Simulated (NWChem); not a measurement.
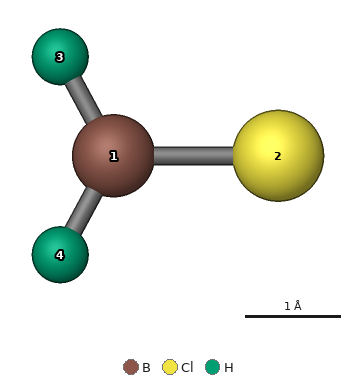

Fig. 1: The structure as given in the input (ball-and-stick view, seen on its broad side; atoms are numbered from 1 in the order of the input).

**Energy and gradient calculation, with input and output: BH2Cl (part 1 of 2)**

- system: BH2Cl
- method: BLYP/plane waves, RKS, core potentials default pseudopotentials (NWChem 7.3.0)

The geometry comes from this level: PBE0-D4/def2-TZVP.

## The program's output
```
Northwest Computational Chemistry Package (NWChem) 7.3.0
             --------------------------------------------------------

           Job information
           ---------------

    nwchem branch   = 7.3.0
    use scalapack   = T
    input           = bclh2.nw
    prefix          = bclh2.
    data base       = ./bclh2.db
    status          = startup
    nproc           =        1

           Memory information
           ------------------

    heap     =     72089594 doubles =      550.0 Mbytes
    stack    =     72089599 doubles =      550.0 Mbytes
    global   =    144179200 doubles =     1100.0 Mbytes (distinct from heap & stack)
    total    =    288358393 doubles =     2200.0 Mbytes
    verify   = yes
    hardfail = no

           Directory information
           ---------------------

  0 permanent = .
  0 scratch   = .

                                NWChem Input Module
                                -------------------

                                       BClH2
                                       -----

 Scaling coordinates for geometry "geometry" by  1.889725989
 (inverse scale =  0.529177249)

                             Geometry "geometry" -> ""
                             -------------------------

 Output coordinates in angstroms (scale by  1.889725989 to convert to a.u.)

  No.       Tag          Charge          X              Y              Z
 ---- ---------------- ---------- -------------- -------------- --------------
    1 B                    5.0000    -1.00956250     0.28412917    -0.54270417
    2 Cl                  17.0000     0.47213750    -0.13287083     0.25379583
    3 H                    1.0000    -1.99906250    -0.29707083    -0.22700417
    4 H                    1.0000    -0.97946250     1.13522917    -1.37400417

      Atomic Mass
      -----------

      B                 11.009310
      Cl                34.968850
      H                  1.007825

 Effective nuclear repulsion energy (a.u.)      37.7830187188

            Nuclear Dipole moment (a.u.)
            ----------------------------
        X                 Y               Z
 ---------------- ---------------- ----------------
    -0.0000000000    -0.0000000000    -0.0000000000

            XYZ format geometry
            -------------------
     4
 geometry
 B                    -1.00956250     0.28412917    -0.54270417
 Cl                    0.47213750    -0.13287083     0.25379583
 H                    -1.99906250    -0.29707083    -0.22700417
 H                    -0.97946250     1.13522917    -1.37400417

 ==============================================================================
                                internuclear distances
 ------------------------------------------------------------------------------
       center one      |      center two      | atomic units |  angstroms
 ------------------------------------------------------------------------------
    2 Cl               |   1 B                |     3.27514  |     1.73313
    3 H                |   1 B                |     2.24915  |     1.19020
    4 H                |   1 B                |     2.24896  |     1.19010
 ------------------------------------------------------------------------------
                         number of included internuclear distances:          3
 ==============================================================================

 ==============================================================================
                                 internuclear angles
 ------------------------------------------------------------------------------
        center 1       |       center 2       |       center 3       |  degrees
 ------------------------------------------------------------------------------
    2 Cl               |   1 B                |   3 H                |   118.12
    2 Cl               |   1 B                |   4 H                |   118.13
    3 H                |   1 B                |   4 H                |   123.75
 ------------------------------------------------------------------------------
                            number of included internuclear angles:          3
 ==============================================================================

          ****************************************************
          *                                                  *
          *               NWPW PSPW Calculation              *
          *                                                  *
          * [ (Grassmann/Stiefel manifold implementation)  ] *
          *                                                  *
          *      [ NorthWest Chemistry implementation ]      *
          *                                                  *
          *            version #5.10   06/12/02              *
          *                                                  *
          *    and was based upon algorithms and code        *
          *                                                  *
          ****************************************************
          ================ input data ========================
  NWCHEM_NWPW_LIBRARY set to: <[file]
 Generating 1d pseudopotential for B

 Generated formatted_filename: ./B.vpp
  NWCHEM_NWPW_LIBRARY set to: <[file]
 Generating 1d pseudopotential for Cl

 Generated formatted_filename: ./Cl.vpp
  NWCHEM_NWPW_LIBRARY set to: <[file]
 Generating 1d pseudopotential for H

 Generated formatted_filename: ./H.vpp
 random planewave guess, initial psi:bclh2.movecs
 -   spin, nalpha, nbeta:                    1                    6                    0

 input psi filename:./bclh2.movecs

 Warning - K.S. orbitals are not orthonormal. Applying Gram-Schmidt orthonormalization.
         - exact norm=0.600000E+01 norm=0.397846E+01 corrected norm=0.600000E+01 (error=0.202154E+01)

 number of processors used:         1
 processor grid           :   1 x   1
 parallel mapping         :2d-hilbert
 parallel mapping         :  balanced
 number of threads        :         1
 parallel io              :       off

 options:
      boundary conditions  = periodic    (version3)
      electron spin        = restricted
      exchange-correlation = BLYP (White and Bird) parameterization

 elements involved in the cluster:
      1: B   valence charge:  3.0000  lmax=  2
             comment    : Hamann pseudopotential
             pseudpotential type            :   0
             highest angular component      :   2
             local potential used           :   2
             number of non-local projections:   4
             cutoff =   1.100   0.900   1.100

      2: Cl  valence charge:  7.0000  lmax=  2
             comment    : Troullier-Martins pseudopotential
             pseudpotential type            :   0
             highest angular component      :   2
             local potential used           :   2
             number of non-local projections:   4
             semicore corrections included  :  1.300 (radius)  0.269 (charge)
             cutoff =   1.340   1.450   1.450

      3: H   valence charge:  1.0000  lmax=  1
             pseudpotential type            :   0
             highest angular component      :   1
             local potential used           :   1
             number of non-local projections:   1
             cutoff =   0.800   0.800

 total charge:   0.000

 atomic composition:
     B   :    1     Cl  :    1     H   :    2

 number of electrons: spin up=     6 (   6 per task)  down=     6 (   6 per task) (Fourier space)
 number of orbitals : spin up=     6 (   6 per task)  down=     6 (   6 per task) (Fourier space)

 supercell:
      cell_name:  cell_default
      lattice:    a1=<  11.000   0.000   0.000 >
                  a2=<   0.000  11.000   0.000 >
                  a3=<   0.000   0.000  11.000 >
      reciprocal: b1=<   0.571   0.000   0.000 >
                  b2=<   0.000   0.571   0.000 >
                  b3=<   0.000   0.000   0.571 >
      lattice:    a=      11.000 b=     11.000 c=      11.000
                  alpha=  90.000 beta=  90.000 gamma=  90.000
                  omega=      1331.0

      density cutoff=  8.000  fft= 16x 16x 16(      710 waves      710 per task)
      wavefnc cutoff=  4.000  fft= 16x 16x 16(      243 waves      243 per task)
      Ewald summation: cut radius=    3.50  and  1
                       Madelung Wigner-Seitz=    1.76011888 (alpha=    2.83729748 rs= 6.82385540)

 technical parameters:
      time step=      5.80     fictitious mass=  400000.0
      tolerance=0.100E-06 (energy)   0.100E-06 (density)
      maximum iterations =      1000 (   10 inner    100 outer )

== Energy Calculation ==

          ====== Grassmann conjugate gradient iteration ======
    iter.           Energy         DeltaE       DeltaRho
    ------------------------------------------------------
     -  15 steepest descent iterations performed
      10   -0.1771134719E+02   -0.10386E+00    0.36073E-03
     -  10 steepest descent iterations performed
      20   -0.1845200232E+02   -0.45727E-01    0.94508E-04
     -  10 steepest descent iterations performed
      30   -0.1863060730E+02   -0.20505E-03    0.15522E-05
      40   -0.1863082227E+02   -0.10012E-06    0.89956E-09
      50   -0.1863082231E+02   -0.35602E-07    0.89069E-10
  *** tolerance ok. iteration terminated

==  Summary Of Results  ==

 number of electrons: spin up=    6.00000  down=    6.00000 (real space)

 total     energy    :  -0.1863082231E+02 (   -0.46577E+01/ion)
 total orbital energy:  -0.4249631079E+01 (   -0.70827E+00/electron)
 hartree   energy    :   0.1020097650E+02 (    0.17002E+01/electron)
 exc-corr  energy    :  -0.4613768173E+01 (   -0.76896E+00/electron)
 ion-ion   energy    :  -0.5362241997E+01 (   -0.13406E+01/ion)

 kinetic (planewave) :   0.7592622410E+01 (    0.12654E+01/electron)
 V_local (planewave) :  -0.3033069774E+02 (   -0.50551E+01/electron)
 V_nl    (planewave) :   0.3882286690E+01 (    0.64705E+00/electron)
 V_Coul  (planewave) :   0.2040195300E+02 (    0.34003E+01/electron)
 V_xc.   (planewave) :  -0.5795795443E+01 (   -0.96597E+00/electron)
 Virial Coefficient  :  -0.1559705310E+01

 orbital energies:
    -0.1951965E+00 (  -5.312eV)
    -0.2515677E+00 (  -6.846eV)
    -0.2852127E+00 (  -7.761eV)
    -0.2872540E+00 (  -7.817eV)
    -0.4110862E+00 ( -11.186eV)
    -0.6944984E+00 ( -18.898eV)

 Total PSPW energy     :  -0.1863082231E+02

=== Spin Contamination ===

 <Sexact^2> =    0.0000000000000000
 <S^2>      =    0.0000000000000000

== Center of Charge ==

spin up     (   -0.3554,    0.1121,   -0.2078 )
spin down   (   -0.3554,    0.1121,   -0.2078 )
     total  (   -0.3554,    0.1121,   -0.2078 )
ionic       (   -0.4255,    0.1198,   -0.2287 )

== Molecular Dipole wrt Center of Mass ==

mu   =  (   -0.8420,    0.0924,   -0.2513 ) au
|mu| =     0.8835 au,       2.2455 Debye

 output psi filename:./bclh2.movecs

== Timing ==

cputime in seconds
  prologue    :   0.258765E+00
  main loop   :   0.278058E+00
  epilogue    :   0.117674E-02
  total       :   0.537999E+00
  cputime/step:   0.121423E-02       (     229 evalulations,      41 linesearches)
```

Run time: the NWChem run behind this (4 atoms in its input) took 1.4 s of wall time on one thread of AMD EPYC 9B45 (Zen 5). The command was `nwchem bclh2.nw > bclh2.out`. The host was shared with other jobs.
